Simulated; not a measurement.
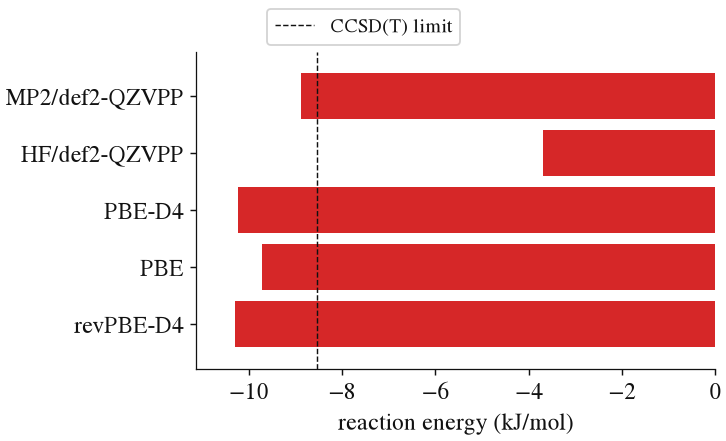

Electronic reaction energy of CH₆ClFSi₂ (C[SiH](F)[SiH2]Cl) + Si₂H₆SO₂ (O[SiH](O)S[SiH3]) → Si₂H₅SO₂Cl (O[SiH](O)S[SiH2]Cl) + CH₇FSi₂ (C[SiH](F)[SiH3]) (SMILES in brackets) at several levels (functionals in def2-TZVPP unless a basis is named), isolated molecules at PBE0-D4 triple-zeta geometries, minima by their frequencies, no zero-point or thermal terms. The line is frozen-core CCSD(T) at the basis limit (MP2 extrapolated from triple and quadruple zeta, plus CCSD(T) less MP2 in a smaller set). No dispersion term is added to PBE. The distance of MP2/def2-QZVPP to the limit includes basis error.

Which level comes closest to the line (CCSD(T) limit), and which misses most?

Answer. Closest MP2/def2-QZVPP (−8.9 kJ/mol), against −8.5 kJ/mol; farthest HF/def2-QZVPP (−3.7 kJ/mol).

Give the values.

Answer.
| level | kJ/mol | less CCSD(T) limit |
| --- | --- | --- |
| MP2/def2-QZVPP | −8.9 | −0.3 |
| HF/def2-QZVPP | −3.7 | 4.8 |
| PBE-D4 | −10.2 | −1.7 |
| PBE | −9.7 | −1.2 |
| revPBE-D4 | −10.3 | −1.8 |
| CCSD(T) limit | −8.5 | 0.0 |

Caveats: one conformer of each flexible molecule.
